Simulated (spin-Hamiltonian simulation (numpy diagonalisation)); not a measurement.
# A muon and three ¹H nuclei

Without an applied field, a muon's spin precesses in the fields of nearby nuclear moments. The curve is computed for a muon at rest with two ¹H nuclei at 1.41 Å, 117° apart, and a third at 2.52 Å, averaged over a powder.

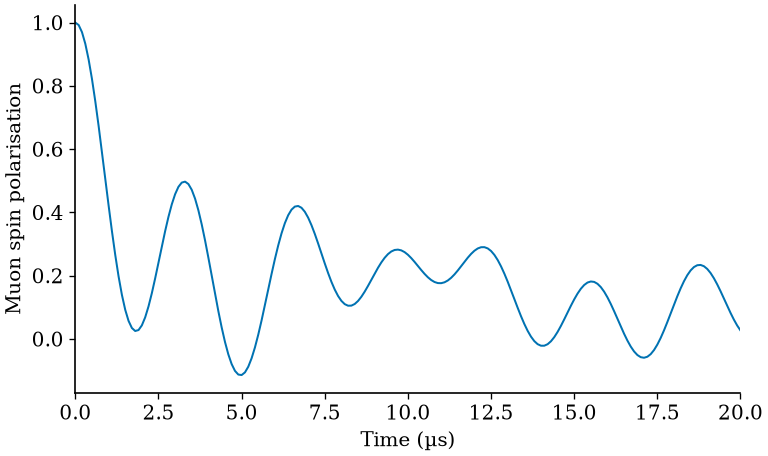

The polarisation first falls to 0.03 at 1.8 µs. Several frequencies overlap in the signal; the strongest parts are near 0.32 and 0.02 MHz. They scale with the dipolar frequency (μ₀/4π) h γ_μ γ_n / r³, 0.138 MHz for the nearest ¹H nuclei, and so with 1/r³: with all distances 1 % longer the oscillation would be about 3 % slower. The whole curve is multiplied by a slow Gaussian damping (0.041 µs⁻¹) that stands for all other nuclei, so it tends to zero at long times.
